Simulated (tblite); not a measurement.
**Run report: SiP2H5F, property calculation**

System: SiP2H5F.
Method: IPEA1-xTB, R-SCC (tblite 0.8.0).

The geometry comes from this level: GFN2-xTB.

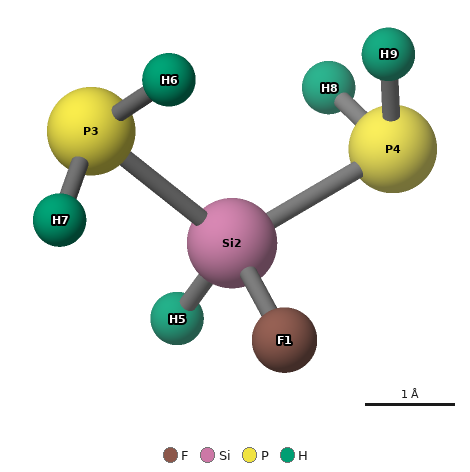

The input geometry (ball-and-stick view, seen at a tilt; atoms are numbered from 1 in the order of the input). Bond lengths as drawn: F–Si 1.62 Å, H–P 1.38 to 1.39 Å, H–Si 1.46 Å and P–Si 2.25 to 2.26 Å.

The input (calc.py)
```python
import json
import numpy as np
from tblite.interface import Calculator
from rdkit import Chem

mol = Chem.MolFromMolFile("molecule.sdf", removeHs=False, sanitize=False)
symbols = [a.GetSymbol() for a in mol.GetAtoms()]
numbers = np.array([a.GetAtomicNum() for a in mol.GetAtoms()])
positions = mol.GetConformer().GetPositions() / 0.5291772

calculator = Calculator("IPEA1-xTB", numbers, positions, charge=0, uhf=0)
calculator.add("bond-orders")
calculator.add("molecular-multipoles")
res = calculator.singlepoint()

thr = 0.1
print(f"E(total): {res.get('energy') * 2625.4996:.8f} kJ/mol")
eps = np.atleast_2d(res.get("orbital-energies")) * 27.211386
occ = np.atleast_2d(res.get("orbital-occupations"))
filled = occ.sum(axis=0) if eps.shape[0] == 1 else occ[0]
homo = np.nonzero(filled > 0.5)[0].max()
print("  MO   occupation   energy/eV")
for i in range(max(0, homo - 4), min(eps.shape[1], homo + 5)):
    print(f"{i + 1:4d} {filled[i]:10.4f} {eps[0, i]:12.4f}")
mu = res.get("dipole") * 2.541746
print(f"Dipole moment: {np.linalg.norm(mu):.4f} D, components " + " ".join(f"{c:.4f}" for c in mu))
q = res.get("charges")
print("atom     charge    atomic energy/Eh")
for i, (s, e) in enumerate(zip(symbols, res.get("energies"))):
    print(f"{s:<2}{i + 1:<3} {q[i]:9.4f} {e:14.6f}")
bo = res.get("bond-orders")
bo = bo[..., 0] if bo.ndim == 3 else bo
print("Bond orders above {}:".format(thr))
for i in range(len(symbols)):
    for k in range(i):
        if bo[i, k] > thr:
            print(f"  {symbols[k]}{k + 1}-{symbols[i]}{i + 1}  {bo[i, k]:.3f}")
print("traceless quadrupole (xx xy yy xz yz zz, e bohr^2):", np.round(res.get("quadrupole"), 4))
out = {k: np.asarray(res.get(k)).tolist() for k in ("energy", "gradient", "charges", "dipole", "orbital-energies", "orbital-occupations", "bond-orders", "energies", "quadrupole")}
out.update(symbols=symbols, positions=(positions * 0.529177210903).tolist())
json.dump(out, open("results.json", "w"))
```

File molecule.sdf
```

     RDKit          3D

  9  8  0  0  0  0  0  0  0  0999 V2000
   -0.7603    0.7732   -1.7220 F   0  0  0  0  0  0  0  0  0  0  0  0
   -0.1365   -0.2990   -0.6782 Si  0  0  0  0  0  4  0  0  0  0  0  0
    1.8001    0.4870    0.1800 P   0  0  0  0  0  0  0  0  0  0  0  0
   -1.8053   -0.7394    0.7606 P   0  0  0  0  0  0  0  0  0  0  0  0
    0.1393   -1.4426   -1.5407 H   0  0  0  0  0  0  0  0  0  0  0  0
    1.2076    1.5576    0.8346 H   0  0  0  0  0  0  0  0  0  0  0  0
    2.0859    1.2533   -0.9376 H   0  0  0  0  0  0  0  0  0  0  0  0
   -1.1195   -1.7695    1.3813 H   0  0  0  0  0  0  0  0  0  0  0  0
   -1.4112    0.1794    1.7220 H   0  0  0  0  0  0  0  0  0  0  0  0
  2  1  1  0
  3  2  1  0
  4  2  1  0
  5  2  1  0
  6  3  1  0
  7  3  1  0
  8  4  1  0
  9  4  1  0
M  END
$$$$
```

Hardware: 1 thread of Arm Neoverse V1, 24 GiB of memory available, shared host.

Command:
```bash
python calc.py
```

What the program printed
```
------------------------------------------------------------
  cycle        total energy    energy error   density error
------------------------------------------------------------
      1     -15.24766512290  -1.5342983E+01   3.6419675E-01
      2     -15.28407027934  -3.6405156E-02   2.0869129E-01
      3     -15.26446990145   1.9600378E-02   1.0930153E-01
      4     -15.29175106449  -2.7281163E-02   1.6786368E-02
      5     -15.29242401137  -6.7294688E-04   3.7101035E-03
      6     -15.29243371878  -9.7074114E-06   1.1861861E-03
      7     -15.29243565306  -1.9342820E-06   2.7093510E-04
      8     -15.29243573855  -8.5482117E-08   7.2037208E-05
      9     -15.29243572344   1.5107446E-08   7.4324815E-05
     10     -15.29243574135  -1.7907977E-08   1.6987281E-05
------------------------------------------------------------

 total:                                   0.006 sec
E(total): -40150.28392193 kJ/mol
  MO   occupation   energy/eV
   9     2.0000     -13.6012
  10     2.0000     -12.7285
  11     2.0000     -12.5245
  12     2.0000     -11.6112
  13     2.0000     -10.8193
  14     0.0000      -6.0429
  15     0.0000      -5.8671
  16     0.0000      -5.1867
  17     0.0000      -5.0301
Dipole moment: 1.7294 D, components 1.0662 0.1328 1.3551
atom     charge    atomic energy/Eh
F 1     -0.1797      -5.341724
Si2      0.2690      -2.087004
P 3     -0.1105      -2.663785
P 4     -0.0990      -2.660364
H 5     -0.0330      -0.530477
H 6      0.0378      -0.502141
H 7      0.0372      -0.503520
H 8      0.0384      -0.501594
H 9      0.0398      -0.501826
Bond orders above 0.1:
  F1-Si2  1.238
  Si2-P3  1.158
  Si2-P4  1.191
  Si2-H5  0.947
  P3-H6  0.994
  P3-H7  1.001
  P4-H8  0.988
  P4-H9  0.995
traceless quadrupole (xx xy yy xz yz zz, e bohr^2): [-7.9693 -0.4396  5.993  -7.6969  4.2596  1.9763]
```

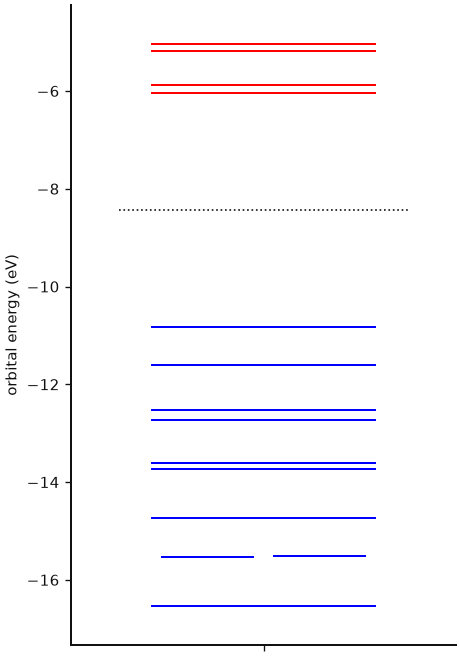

Orbital energies near the frontier; the dotted line parts filled from empty levels, and levels within 0.02 eV of each other stand side by side. Highest filled −10.82 eV, lowest empty −6.04 eV, 4.78 eV apart.

Summary

```json
{"quantity": "outcome", "value": "converged"}
{"quantity": "total energy", "value": "−15.292436 hartree"}
{"quantity": "basis functions", "value": "42"}
{"quantity": "largest force", "value": "1.200 eV/Å"}
{"quantity": "HOMO", "value": "−10.82 eV"}
{"quantity": "LUMO", "value": "−6.04 eV"}
{"quantity": "dipole moment", "value": "1.73 D"}
{"quantity": "peak memory", "value": "0.11 GiB"}
```

The tblite run behind this (9 atoms in its input) needed 0.2 s (wall time) on one thread of Arm Neoverse V1. The machine was shared with other jobs.
